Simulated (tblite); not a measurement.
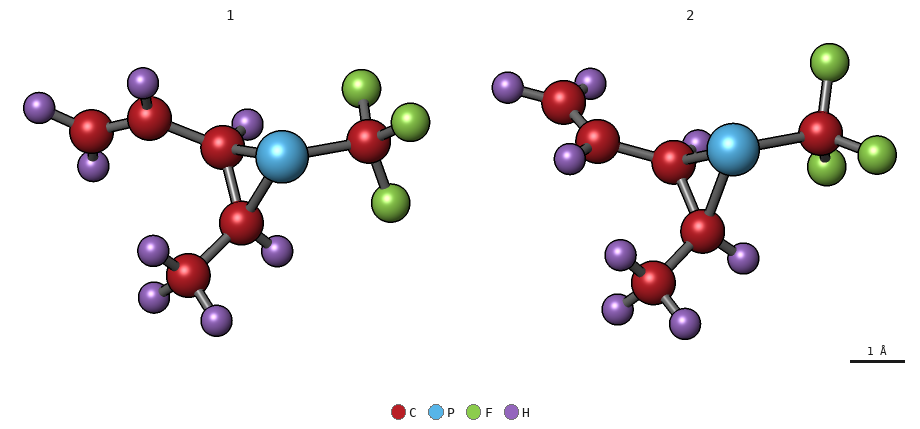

Two geometries of C6H8F3P, drawn at one scale. One is the start of a relaxation, the other its converged end. A ball-and-stick model, seen at a tilt.

All numbers below come from GFN2-xTB geometry optimisation, gas phase (tblite). 

**Which geometry has the lower energy?**

Structure 2 is the relaxed one. The energy falls by 73.5 kJ/mol in 191 geometry steps. An H atom moves most after the best rigid fit: 1.70 Å. By element the largest moves are H 1.70 Å, F 1.17 Å, C 0.65 Å, P 0.22 Å. Among the contacts that change: C–P 1.773 → 1.902 Å, C–P 1.840 → 1.877 Å, C–P 1.824 → 1.853 Å, C–C 1.484 → 1.509 Å. Among the angles between lasting bonds that change: P–C–F 107.4° → 116.2°, F–C–F 113.1° → 106.3°, C–P–C 103.8° → 98.3°. Among other motions, torsion angles change about C–C by about 75°, C–P by about 50°. Cost: 1.2 s on 1 thread of Intel(R) Xeon(R) 6975P-C, with other jobs on the host.
